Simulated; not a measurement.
WH$_{4}$O$_{2}$F$_{4}$: several calculations on one system

## 1. Relaxation

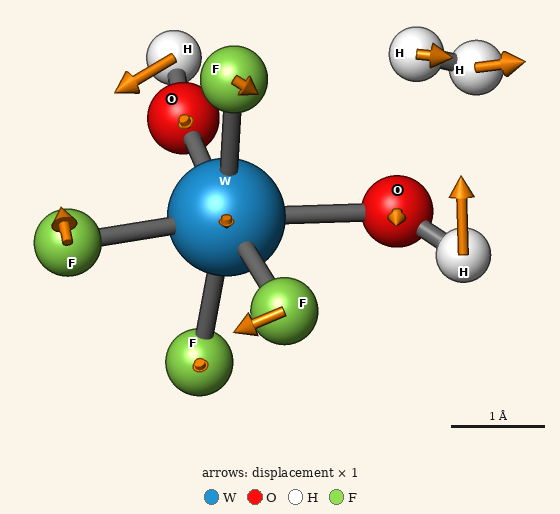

This is a relaxation of WH₄O₂F₄. The starting structure is drawn; orange arrows show the displacements, at their true length. The two geometries are superimposed by the best rigid fit.

The picture is a ball-and-stick view, seen at a tilt.

The run was meant to prepare an end point of a later path (reaction) calculation, from a guessed geometry; whether the relaxed structure still is that end point isn't judged here.

Level of theory: RKS LDA/def2-SVP.

The input:
```yaml
crystal:
  periodic: [false, false, false]
  atoms:
    - { symbol: W, position_ang: [-0.233774, -0.151545, -0.04499] }
    - { symbol: O, position_ang: [-0.308239, 0.163895, 1.834661] }
    - { symbol: H, position_ang: [-0.554937, 1.017367, 2.241287] }
    - { symbol: F, position_ang: [1.559888, 0.328147, -0.223591] }
    - { symbol: F, position_ang: [-0.63861, 1.664254, -0.164579] }
    - { symbol: F, position_ang: [-2.047697, -0.545682, -0.133413] }
    - { symbol: O, position_ang: [0.231135, -1.901047, 0.220833] }
    - { symbol: H, position_ang: [0.575394, -2.76951, 0.48971] }
    - { symbol: F, position_ang: [-0.288303, -0.182999, -1.904517] }
    - { symbol: H, position_ang: [1.872167, 1.053891, 1.598453] }
    - { symbol: H, position_ang: [1.643675, 1.110929, 2.287545] }
basis:
  gaussian: { orbitals: def2-SVP }
hamiltonian:
  xc: lda
relax:
  f_tol: 0.03
  max_steps: 50
```

Launched with:
```bash
dft run input.yaml --threads 4 --pin off --max-ram 5120MiB --backend cpu --events-out ev --progress --plain --runs-dir out
```

Atoms of which element are displaced furthest, and by how much?

Answer. Hydrogen: up to 0.87 Å, against 0.61 Å for fluorine.

What did the optimiser do to the structure, and how much energy did it gain?

Answer. After 23 accepted moves (25 points after the start) the energy has fallen by 0.281 eV. The largest force component goes from 2 to 0.026 eV/Å. The line search rejected the trial steps at points 18, 24 of the run, counted from 0. The forces were under the threshold at step 23 (counted from 0), but the run went on from there. The largest move after the best rigid fit is that of H3, 0.87 Å. By element the largest moves are H 0.87 Å, F 0.61 Å, O 0.21 Å, W 0.15 Å. Among the contacts that change: W1–H10 2.931 → 3.318 Å, W1–O2 1.907 → 1.847 Å, H10–H11 0.728 → 0.789 Å, W1–O7 1.830 → 1.859 Å. Bond angles that change, for instance: W1–O7–H8 169.9° → 135.5°, O7–W1–F9 97.8° → 85.4°, O2–W1–F5 83.9° → 95.5°.

## 2. Relaxation

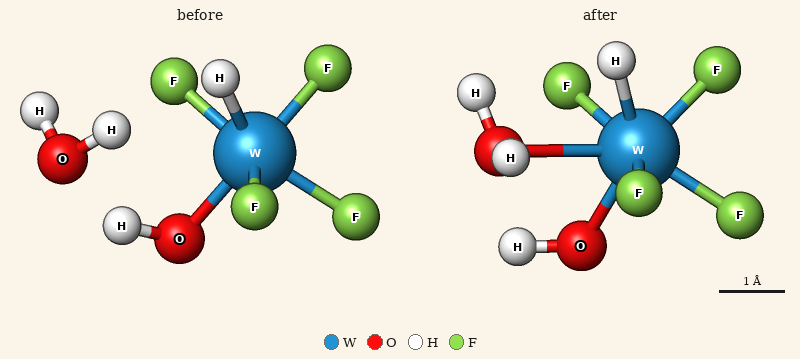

The structure of WH₄O₂F₄ before (left) and after (right) a relaxation, at one scale.

The picture is a ball-and-stick view, seen at a tilt.

The run was meant to prepare an end point of a later path (reaction) calculation, from a guessed geometry; whether the relaxed structure still is that end point isn't judged here.

Level of theory: RKS LDA/def2-SVP.

Input
```yaml
crystal:
  periodic: [false, false, false]
  atoms:
    - { symbol: W, position_ang: [0.165099, 0.231884, -0.426504] }
    - { symbol: O, position_ang: [0.314409, -0.629985, 2.568283] }
    - { symbol: H, position_ang: [-0.57353, -0.290222, 2.856631] }
    - { symbol: F, position_ang: [1.970297, 0.042927, 0.008311] }
    - { symbol: F, position_ang: [-0.712349, 1.563971, -1.383299] }
    - { symbol: F, position_ang: [-1.393721, 0.453058, 0.611033] }
    - { symbol: O, position_ang: [-0.081995, -1.536425, 0.068371] }
    - { symbol: H, position_ang: [0.039204, -1.530646, 1.09316] }
    - { symbol: F, position_ang: [0.782591, -0.119696, -2.143294] }
    - { symbol: H, position_ang: [0.561661, 1.409805, 0.76416] }
    - { symbol: H, position_ang: [0.739035, 0.193028, 2.184549] }
basis:
  gaussian: { orbitals: def2-SVP }
hamiltonian:
  xc: lda
relax:
  f_tol: 0.03
  max_steps: 50
output:
  orbitals: {}
```

Launched with:
```bash
dft run input.yaml --threads 4 --pin off --max-ram 5120MiB --backend cpu --events-out ev --progress --plain --runs-dir out
```

**Summarise the run.**

Over 17 geometry steps the energy falls by 58.1 kJ/mol. Largest force component: 0.63 eV/Å at the start, 0.0082 eV/Å at the end. H3 moves most after the best rigid fit: 0.70 Å. Largest moves by element: H 0.70 Å, O 0.59 Å, F 0.35 Å, W 0.26 Å. Some distances before and after: W1–O2 3.120 → 2.293 Å, W1–H3 3.405 → 2.734 Å, O7–H8 1.032 → 0.983 Å, W1–O7 1.853 → 1.877 Å. New bonds form, among them: W1–O2 (3.12 → 2.29 Å). Among the angles between lasting bonds that change: O7–W1–H10 119.9° → 140.0°, W1–O7–H8 104.1° → 117.2°, F5–W1–H10 88.5° → 79.0°. Cost: 21 s on 4 threads of Arm Neoverse V2 (shared host), peak memory 0.2 GiB.

## 3. Path

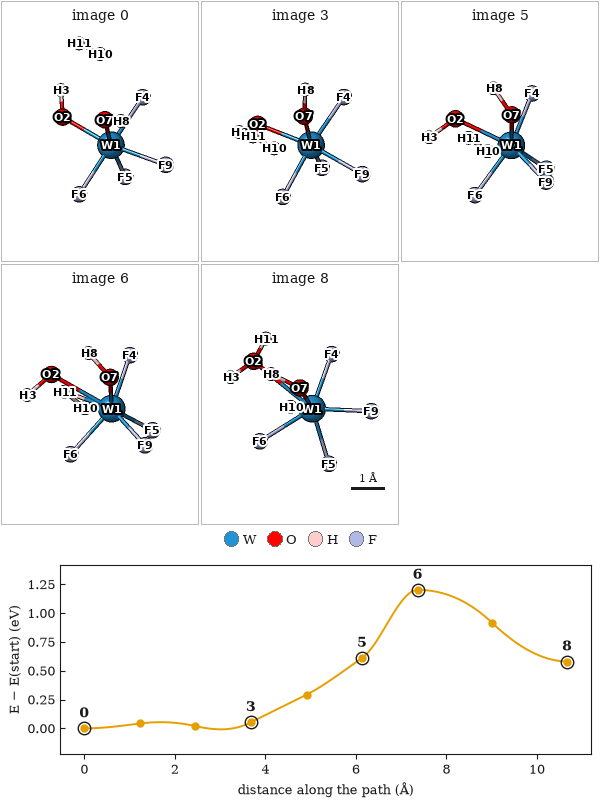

NEB run on WH4O2F4. Images are numbered from 0 (start) to 8 (end). The picture is a ball-and-stick view, seen from a free direction.

Computed with an electronic-structure code, RKS LDA/def2-SVP. Set-up: 7 movable images; climbing image; force threshold 0.03 eV/Å; iteration limit 60; starting path through a guess of the saddle point.

> What happens along the path, and what is the barrier?

The energy climbs by 1.20 eV to image 6 and then falls by 0.62 eV, so the end point sits at +0.58 eV. The path has more than one stage, and so few images may leave a stage unresolved. Breaking: H10–H11 (0.79 → 0.93 at the top → 2.36 Å). Forming: O2–H11 (2.69 → 1.40 at the top → 0.99 Å), W1–H10 (3.32 → 1.95 at the top → 1.72 Å). The band converged in 38 iterations. The largest component of the band force went from 200 to 0.019 eV/Å. The climbing image converged on the top of the path. Its vibrational analysis gives one imaginary mode (647i cm⁻¹), as a transition state must have.
